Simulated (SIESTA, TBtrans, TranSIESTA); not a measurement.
# 11 atomic layers of ZnSe(001), Se-terminated, between Al(100) leads (relaxed at zero bias, lead layers held): electron transport

A study of how the conductance of 11 atomic layers of ZnSe(001), Se-terminated, between Al(100) leads (relaxed at zero bias, lead layers held) changes with the level of theory. The current runs along the third cell vector; the first and last atoms are layers of the leads.

Program: SIESTA 5.4.2, TranSIESTA 5.4.2 and TBtrans 5.4.2. Level of theory: PBE, numerical atomic orbitals (DZP), PseudoDojo norm-conserving files converted to PSML; other levels are named step by step, in the first sound run; inputs show where later runs differ. Results are calculated unless marked as measured.

### 1. Set-up

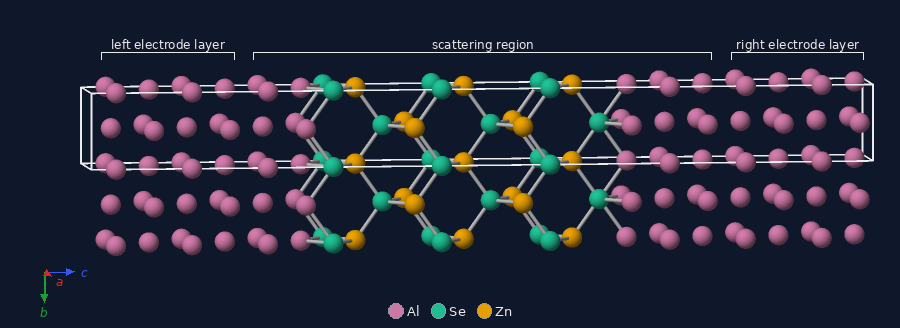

The cell as given, from the side, with the c axis across the page (aluminium pink, selenium teal, zinc orange). 1×2×1 cells are drawn. Some periodic images of atoms are drawn too.

The cell holds 37 atoms: 26 Al, 6 Se and 5 Zn. Cell: a = 4.040 Å, b = 4.040 Å, c = 41.562 Å, α = 90.0°, β = 90.0°, γ = 90.0°. Regions: left electrode layer, 8 atoms (8 Al); scattering region, 21 atoms (10 Al, 6 Se and 5 Zn); right electrode layer, 8 atoms (8 Al). The structure's axis is c.

### 2. Relaxation with the leads held

Contact distances set the coupling to the leads, so they are relaxed before any transport step; the lead layers are held so that they stay copies of the electrode cell.

RELAX.fdf

```
SystemLabel RELAX
NumberOfAtoms 37
NumberOfSpecies 3
%block ChemicalSpeciesLabel
  1 13 Al
  2 34 Se
  3 30 Zn
%endblock ChemicalSpeciesLabel
LatticeConstant 1.0 Ang
%block LatticeVectors
  4.040000 0.000000 0.000000
  0.000000 4.040000 0.000000
  0.000000 0.000000 41.561637
%endblock LatticeVectors
AtomicCoordinatesFormat Ang
%block AtomicCoordinatesAndAtomicSpecies
  0.000000 0.000000 1.010000 1
  2.020000 2.020000 1.010000 1
  2.020000 0.000000 3.030000 1
  0.000000 2.020000 3.030000 1
  0.000000 0.000000 5.050000 1
  2.020000 2.020000 5.050000 1
  2.020000 0.000000 7.070000 1
  0.000000 2.020000 7.070000 1
  0.000000 0.000000 9.090000 1
  2.020000 2.020000 9.090000 1
  2.020000 0.000000 11.110000 1
  0.000000 2.020000 11.110000 1
  0.000000 0.000000 12.565919 2
  2.020000 0.000000 14.006899 3
  2.020000 2.020000 15.447879 2
  0.000000 2.020000 16.888859 3
  0.000000 0.000000 18.329838 2
  2.020000 0.000000 19.770818 3
  2.020000 2.020000 21.211798 2
  0.000000 2.020000 22.652778 3
  0.000000 0.000000 24.093758 2
  2.020000 0.000000 25.534738 3
  2.020000 2.020000 26.975718 2
  2.020000 0.000000 28.431637 1
  0.000000 2.020000 28.431637 1
  0.000000 0.000000 30.451637 1
  2.020000 2.020000 30.451637 1
  2.020000 0.000000 32.471637 1
  0.000000 2.020000 32.471637 1
  0.000000 0.000000 34.491637 1
  2.020000 2.020000 34.491637 1
  2.020000 0.000000 36.511637 1
  0.000000 2.020000 36.511637 1
  0.000000 0.000000 38.531637 1
  2.020000 2.020000 38.531637 1
  2.020000 0.000000 40.551637 1
  0.000000 2.020000 40.551637 1
%endblock AtomicCoordinatesAndAtomicSpecies
XC.Functional GGA
XC.Authors PBE
PAO.BasisSize DZP
PAO.EnergyShift 0.01 Ry
PAO.SplitNorm 0.15
Mesh.Cutoff 250 Ry
ElectronicTemperature 800 K
Spin non-polarized
MaxSCFIterations 70
SCF.MustConverge true
SCF.DM.Tolerance 0.001
SCF.H.Tolerance 0.01 eV
SCF.Mixer.Method Pulay
SCF.Mixer.Weight 0.05
SCF.Mixer.History 10
WriteMullikenPop 1
%block kgrid.MonkhorstPack
  4 0 0 0.0
  0 4 0 0.0
  0 0 1 0.0
%endblock kgrid.MonkhorstPack
Diag.ParallelOverK true
MD.TypeOfRun Broyden
MD.Steps 16
MD.MaxForceTol 0.08 eV/Ang
MD.MaxDispl 0.15 Ang
Geometry.Must.Converge false
WriteForces true
WriteMDXmol true
%block Geometry.Constraints
  atom [1 -- 8]
  atom [30 -- 37]
%endblock Geometry.Constraints
```

Launch:

```bash
OMP_NUM_THREADS=1 mpirun -n 4 siesta RELAX.fdf > relax.out
```

Log:

```text
[set-up: chosen lines alone; mixer, timer, moment and ruler lines and repeats of a warning are left out throughout]
                           *  WELCOME TO SIESTA  *
reinit: Reading from file RELAX.fdf
reinit: System Label: RELAX
Semicore shell(s) with 10 electrons included in the valence for Se
Semicore shell(s) with  8 electrons included in the valence for Zn
%block PAO.Basis                 # Define Basis set
# WARNING: This information might be incomplete!
Al                    2                    # Species label, number of l-shells
 n=3   0   2                         # n, l, Nzeta
   6.130      4.449
   1.000      1.000
 n=3   1   2 P   1                   # n, l, Nzeta, Polarization, NzetaPol
   7.969      5.883
   1.000      1.000
Se                    4                    # Species label, number of l-shells
 n=4   0   2                         # n, l, Nzeta
   4.566      3.195
   1.000      1.000
 n=4   1   2                         # n, l, Nzeta
   5.831      4.139
   1.000      1.000
 n=3   2   1                         # n, l, Nzeta
   2.360
   1.000
 n=4   2   1                         # n, l, Nzeta
   5.831
   1.000
Zn                    5                    # Species label, number of l-shells
 n=3   0   1                         # n, l, Nzeta
   2.063
   1.000
 n=4   0   2                         # n, l, Nzeta
   5.524      3.917
   1.000      1.000
 n=3   1   1                         # n, l, Nzeta
   2.281
   1.000
 n=4   1   1                         # n, l, Nzeta
   5.524
   1.000
 n=3   2   2                         # n, l, Nzeta
   3.525      2.132
   1.000      1.000
%endblock PAO.Basis
siesta: System type = bulk
initatomlists: Number of atoms, orbitals, and projectors:     37   541   666
redata: Spin configuration                          = none
redata: Mesh Cutoff                                 =   250.0000 Ry
redata: Max. number of SCF Iter                     =       70
Total number of electrons:   274.000000
siesta: k-grid: Number of k-points = 11
  [ 1 -- 8 ]
  [ 30 -- 37 ]
                        Begin Broyden opt. move =      0
Attempting to read DM from file... Failed...
InitMesh: MESH = 40 x 40 x 400 = 640000
InitMesh: Mesh cutoff (required, used) =   250.000   255.998 Ry
[...]
iscf     Eharris(eV)        E_KS(eV)     FreeEng(eV)     dDmax    Ef(eV) dHmax(eV)
   scf:    1    34884.865965   -21651.474421   -21652.408976  1.462956 -1.312065**********
   scf:    2   493606.815921    91687.372069    91687.237556 72.106800-26.506596**********
   scf:    3   -31723.963305    20311.916554    20311.759884 70.776892 -4.419597**********
   scf:    4     2490.217227    11233.825542    11233.650108  0.493658 -3.548570**********
   scf:    5    14149.644080    12687.263202    12687.114755  0.041203 -3.706971**********
   scf:    6    -3314.079528   -42873.251785   -42873.445645  5.235852 -3.418157630.358239
   scf:    7   881516.595131   286270.940843   286270.703897 17.943664 -5.230468**********
   scf:    8   410998.770125   347310.571255   347310.338609  3.167289 -6.515056**********
   scf:    9   344804.799839   346055.143292   346054.962306  0.648344 -6.317274**********
   scf:   10   143365.839332   240168.952132   240168.754164 11.669795 -3.473064**********
   scf:   11   188786.978281   213914.653223   213914.400884  2.517701 -3.526402**********
   scf:   12   -17629.843966    85754.571993    85754.310014  6.648076 -3.419500**********
[... 215 or more further cycles, with the geometry moves between them ...]
   scf:    3   -56612.373101   -49786.653090   -49786.862845 16.492429 -3.398740 65.268189
   scf:    4   -49855.931838   -49851.817739   -49851.996619  0.163081 -3.589482 17.296919
   scf:    5   -49859.933793   -49858.073274   -49858.258971  0.013769 -3.594923  4.333188
   scf:    6   -49858.505746   -49858.348356   -49858.534251  0.003906 -3.603666  2.005276
   scf:    7   -49858.420435   -49858.388353   -49858.574071  0.004126 -3.609640  1.418795
   scf:    8   -49858.440541   -49858.424832   -49858.610026  0.008172 -3.624179  0.381718
   scf:    9   -49858.423571   -49858.426955   -49858.611901  0.003408 -3.630893  0.195387
   scf:   10   -49858.426263   -49858.427378   -49858.612463  0.001500 -3.628420  0.102464
   scf:   11   -49858.427616   -49858.427579   -49858.612653  0.000423 -3.629315  0.021888
   scf:   12   -49858.427607   -49858.427597   -49858.612660  0.000194 -3.629561  0.010918
   scf:   13   -49858.427564   -49858.427584   -49858.612665  0.000160 -3.629486  0.010026
   scf:   14   -49858.427607   -49858.427596   -49858.612667  0.000069 -3.629607  0.001943
SCF Convergence by DM+H criterion
max |DM_out - DM_in|         :     0.0000690654
max |H_out - H_in|      (eV) :     0.0019429444
SCF cycle converged after 14 iterations
[...]
siesta: E_KS(eV) =           -49858.4276
[...]
Max    0.076936    constrained
[...]
outcoor: Relaxed atomic coordinates (Ang):
[...]
siesta: Final energy (eV):
siesta:  Band Struct. =   -8655.189319
siesta:       Kinetic =   26073.225864
siesta:       Hartree =  193252.101748
siesta:         Edftu =       0.000000
siesta:       Eso     =       0.000000
siesta:    Ext. field =       0.000000
siesta:         Exch. =   -7315.185185
siesta:         Corr. =    -475.988231
siesta:     Bulk bias =       0.000000
siesta:   Exch.-corr. =   -7791.173416
siesta:  Ion-electron = -414224.660379
siesta:       Ion-ion =  152832.078587
siesta:       Ekinion =       0.000000
siesta: D3 dispersion =       0.000000
siesta:         Total =  -49858.427596
siesta:         Fermi =      -3.629607
[...]
WARNING: BASIS_ENTHALPY and BASIS_HARRIS_ENTHALPY files are deprecated. They will be removed in future releases.
[...]
Job completed
Job completed
```

Run time: 24 min. Hardware: 4 MPI ranks of Arm Neoverse V1, shared host; peak memory 1.7 GiB.

Step by step:

```
step  energy less that of the first step (eV)
   1                                   0.0000
   2                                  -0.7902
   3                                  -1.9113
   4                                  -1.8942
   5                                  -2.2243
   6                                  -2.2788
   7                                  -2.3792
   8                                  -2.4071
   9                                  -2.4432
  10                                  -2.4445
```

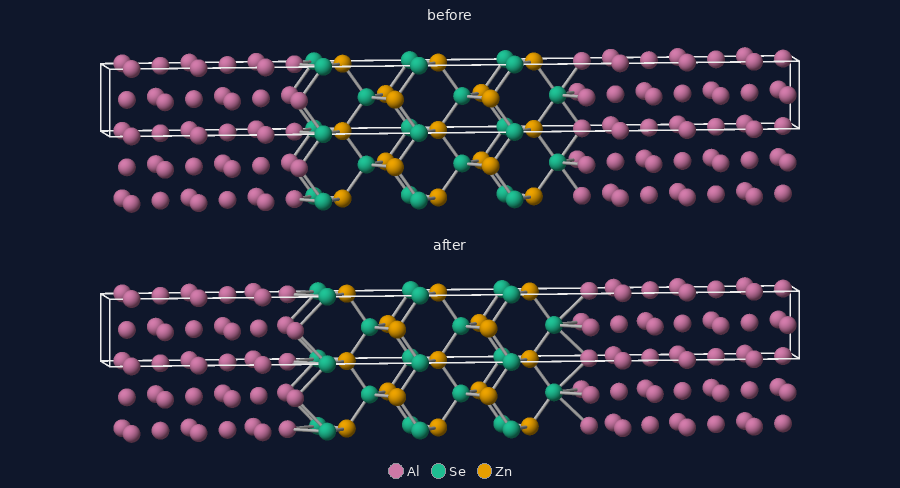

Before and after, at one scale.

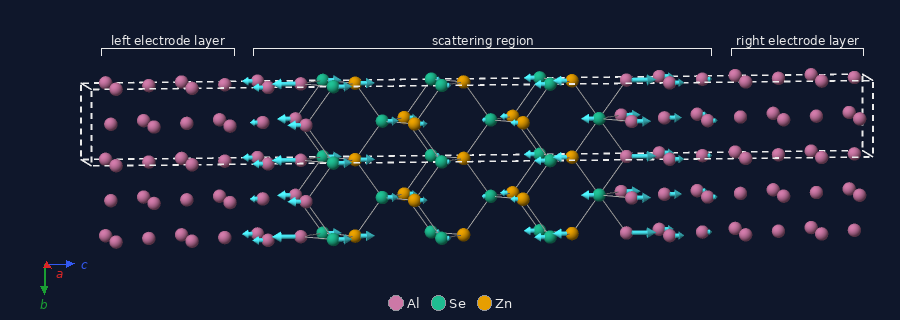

Displacements in the relaxation, exaggerated; the longest in the cell stands for 0.43 Å. 1×2×1 cells are drawn. Some periodic images of atoms are drawn too.

The atoms that moved most (Å):

```
atom     dx     dy      dz  length
Al24  0.000  0.000   0.433   0.433
Al11  0.000  0.000  -0.419   0.419
Zn14  0.000  0.000   0.254   0.254
Al25  0.000  0.000   0.247   0.247
Zn22  0.000  0.000  -0.246   0.246
Se13  0.000  0.000   0.238   0.238
Al12  0.000  0.000  -0.234   0.234
Se23  0.000  0.000  -0.226   0.226
```

Final coordinates:

```xyz
37
Lattice="4.0400 0.0000 0.0000 0.0000 4.0400 0.0000 0.0000 0.0000 41.5616" Properties=species:S:1:pos:R:3 pbc="T T T"
Al    0.0000    0.0000    1.0100
Al    2.0200    2.0200    1.0100
Al    2.0200    0.0000    3.0300
Al    0.0000    2.0200    3.0300
Al    0.0000    0.0000    5.0500
Al    2.0200    2.0200    5.0500
Al    2.0200    0.0000    7.0700
Al    0.0000    2.0200    7.0700
Al    0.0000    0.0000    8.9078
Al    2.0200    2.0200    8.9558
Al    2.0200    0.0000   10.6908
Al    0.0000    2.0200   10.8758
Se    0.0000    0.0000   12.8037
Zn    2.0200    0.0000   14.2608
Se    2.0200    2.0200   15.6423
Zn    0.0000    2.0200   17.0212
Se    0.0000    0.0000   18.3983
Zn    2.0200    0.0000   19.7728
Se    2.0200    2.0200   21.1480
Zn    0.0000    2.0200   22.5253
Se    0.0000    0.0000   23.9054
Zn    2.0200    0.0000   25.2890
Se    2.0200    2.0200   26.7494
Al    2.0200    0.0000   28.8644
Al    0.0000    2.0200   28.6784
Al    0.0000    0.0000   30.6131
Al    2.0200    2.0200   30.6663
Al    2.0200    0.0000   32.5436
Al    0.0000    2.0200   32.5489
Al    0.0000    0.0000   34.4916
Al    2.0200    2.0200   34.4916
Al    2.0200    0.0000   36.5116
Al    0.0000    2.0200   36.5116
Al    0.0000    0.0000   38.5316
Al    2.0200    2.0200   38.5316
Al    2.0200    0.0000   40.5516
Al    0.0000    2.0200   40.5516
```

Numbers from this step:

```yaml
free_energy: -49858.6127 eV
fermi_energy: -3.630 eV
orbitals: 541
largest_force_component_on_a_free_atom: 0.07694 eV/Å
geometry_steps: 11
```

The path lists 10 of the run's 11 geometries; the energy of the last one is missing from the table. From the first geometry to the last the energy changes by -2.45 eV.

### 3. The electrode

This step: PBE, numerical atomic orbitals (DZP), PseudoDojo norm-conserving files converted to PSML; periodic bulk run (SIESTA 5.4.2).

System of this step: principal layer of the lead. The structure is cubic, space group Fm-3m (No. 225). Conventional cell: a = 4.040 Å, b = 4.040 Å, c = 4.040 Å, α = 90.00°, β = 90.00°, γ = 90.00°. Nearest to Al lie 12 Al at 2.86 Å.

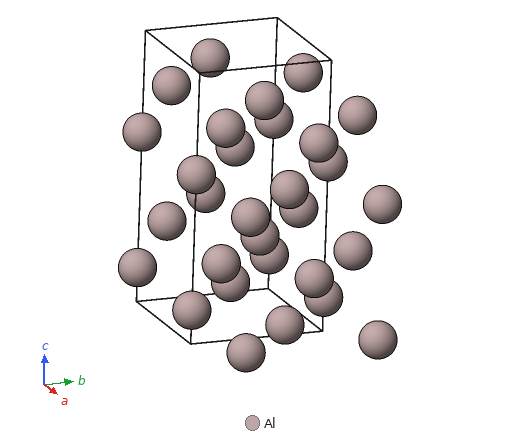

The cell of this step (aluminium light grey). 2×1×1 cells are drawn. Some periodic images of atoms are drawn too.

The half-infinite leads enter through self-energies, which come from the Hamiltonian of one bulk principal layer. This run also gives the lead's Fermi level, to which the junction is matched.

ELEC.fdf

```
SystemLabel ELEC
NumberOfAtoms 8
NumberOfSpecies 3
%block ChemicalSpeciesLabel
  1 13 Al
  2 34 Se
  3 30 Zn
%endblock ChemicalSpeciesLabel
LatticeConstant 1.0 Ang
%block LatticeVectors
  4.040000 0.000000 0.000000
  0.000000 4.040000 0.000000
  0.000000 0.000000 8.080000
%endblock LatticeVectors
AtomicCoordinatesFormat Ang
%block AtomicCoordinatesAndAtomicSpecies
  0.000000 0.000000 1.010000 1
  2.020000 2.020000 1.010000 1
  2.020000 0.000000 3.030000 1
  0.000000 2.020000 3.030000 1
  0.000000 0.000000 5.050000 1
  2.020000 2.020000 5.050000 1
  2.020000 0.000000 7.070000 1
  0.000000 2.020000 7.070000 1
%endblock AtomicCoordinatesAndAtomicSpecies
XC.Functional GGA
XC.Authors PBE
PAO.BasisSize DZP
PAO.EnergyShift 0.01 Ry
PAO.SplitNorm 0.15
Mesh.Cutoff 300 Ry
ElectronicTemperature 300 K
Spin non-polarized
MaxSCFIterations 200
SCF.MustConverge true
SCF.DM.Tolerance 0.0001
SCF.H.Tolerance 0.001 eV
SCF.Mixer.Method Pulay
SCF.Mixer.Weight 0.05
SCF.Mixer.History 10
WriteMullikenPop 1
%block kgrid.MonkhorstPack
  6 0 0 0.0
  0 6 0 0.0
  0 0 12 0.0
%endblock kgrid.MonkhorstPack
Diag.ParallelOverK true
TS.HS.Save true
TS.DE.Save true
```

Launch:

```bash
OMP_NUM_THREADS=1 mpirun -n 4 siesta ELEC.fdf > dzp.lead.out
```

Log:

```text
[set-up: chosen lines alone; mixer, timer, moment and ruler lines and repeats of a warning are left out throughout]
                           *  WELCOME TO SIESTA  *
reinit: Reading from file ELEC.fdf
reinit: System Label: ELEC
Semicore shell(s) with 10 electrons included in the valence for Se
Semicore shell(s) with  8 electrons included in the valence for Zn
%block PAO.Basis                 # Define Basis set
# WARNING: This information might be incomplete!
Al                    2                    # Species label, number of l-shells
 n=3   0   2                         # n, l, Nzeta
   6.130      4.449
   1.000      1.000
 n=3   1   2 P   1                   # n, l, Nzeta, Polarization, NzetaPol
   7.969      5.883
   1.000      1.000
Se                    4                    # Species label, number of l-shells
 n=4   0   2                         # n, l, Nzeta
   4.566      3.195
   1.000      1.000
 n=4   1   2                         # n, l, Nzeta
   5.831      4.139
   1.000      1.000
 n=3   2   1                         # n, l, Nzeta
   2.360
   1.000
 n=4   2   1                         # n, l, Nzeta
   5.831
   1.000
Zn                    5                    # Species label, number of l-shells
 n=3   0   1                         # n, l, Nzeta
   2.063
   1.000
 n=4   0   2                         # n, l, Nzeta
   5.524      3.917
   1.000      1.000
 n=3   1   1                         # n, l, Nzeta
   2.281
   1.000
 n=4   1   1                         # n, l, Nzeta
   5.524
   1.000
 n=3   2   2                         # n, l, Nzeta
   3.525      2.132
   1.000      1.000
%endblock PAO.Basis
siesta: System type = bulk
initatomlists: Number of atoms, orbitals, and projectors:      8   104   144
redata: Spin configuration                          = none
redata: Mesh Cutoff                                 =   300.0000 Ry
redata: Max. number of SCF Iter                     =      200
Total number of electrons:    24.000000
siesta: k-grid: Number of k-points = 240
Attempting to read DM from file... Failed...
InitMesh: MESH = 48 x 48 x 90 = 207360
InitMesh: Mesh cutoff (required, used) =   300.000   342.897 Ry
[...]
iscf     Eharris(eV)        E_KS(eV)     FreeEng(eV)     dDmax    Ef(eV) dHmax(eV)
   scf:    1     -481.147680     -503.928052     -503.934870  1.649120 -4.636061  0.067305
   scf:    2     -503.929862     -503.928957     -503.935761  0.001825 -4.638012  0.063759
   scf:    3     -503.944766     -503.937047     -503.943598  0.031356 -4.674405  0.000718
   scf:    4     -503.937047     -503.937047     -503.943599  0.000088 -4.674421  0.000393
SCF Convergence by DM+H criterion
max |DM_out - DM_in|         :     0.0000877508
max |H_out - H_in|      (eV) :     0.0003925654
SCF cycle converged after 4 iterations
[...]
siesta: E_KS(eV) =             -503.9370
[...]
Max    0.000103    constrained
[...]
siesta: Final energy (eV):
siesta:  Band Struct. =    -218.885839
siesta:       Kinetic =     184.733622
siesta:       Hartree =       0.758902
siesta:         Edftu =       0.000000
siesta:       Eso     =       0.000000
siesta:    Ext. field =       0.000000
siesta:         Exch. =    -201.165677
siesta:         Corr. =     -34.619738
siesta:     Bulk bias =       0.000000
siesta:   Exch.-corr. =    -235.785414
siesta:  Ion-electron =    -168.998655
siesta:       Ion-ion =    -284.645500
siesta:       Ekinion =       0.000000
siesta: D3 dispersion =       0.000000
siesta:         Total =    -503.937047
siesta:         Fermi =      -4.674421
[...]
WARNING: BASIS_ENTHALPY and BASIS_HARRIS_ENTHALPY files are deprecated. They will be removed in future releases.
[...]
Mulliken Atomic Populations:
Atom #   charge [q] valence [e]  Species
     1     0.000000    3.000000  Al
     2     0.000000    3.000000  Al
     3     0.000000    3.000000  Al
     4    -0.000000    3.000000  Al
     5     0.000000    3.000000  Al
     6    -0.000000    3.000000  Al
     7    -0.000000    3.000000  Al
     8    -0.000000    3.000000  Al
--------------------
 Total    -0.000000
[...]
Job completed
Job completed
```

Elapsed: 21 s, on 4 MPI ranks; peak memory 1 GiB.

This step gave:

- free energy: -503.9436 eV
- Fermi energy: -4.674 eV
- orbitals: 104
- largest coupling past the next principal layer: 0 eV

SIESTA lists orbital radii in bohr. The longest on the lead's atoms, 7.97 bohr, is 4.22 Å, so two such orbitals overlap up to 8.43 Å; the nearest atoms of layers two apart are 10.30 Å apart. The projectors of the pseudopotentials let the Hamiltonian reach a little farther than the overlap.

A principal layer may touch only the next one. The stored Hamiltonian has no element past the next layer.

[end of part 1 of 4]

[Logs are printed without paths, hosts, clocks, repeated set-up lines and the standing remarks that a program may print on its own settings, such as how far it seeks lower states.]

[Hosts, paths, dates, database ids (printed as entryN), source tags and the programs' standing remarks are cut or masked in the printed files.]

[The hand estimate by Mott's formula is printed only where it lies within 25 % of the full integral.]
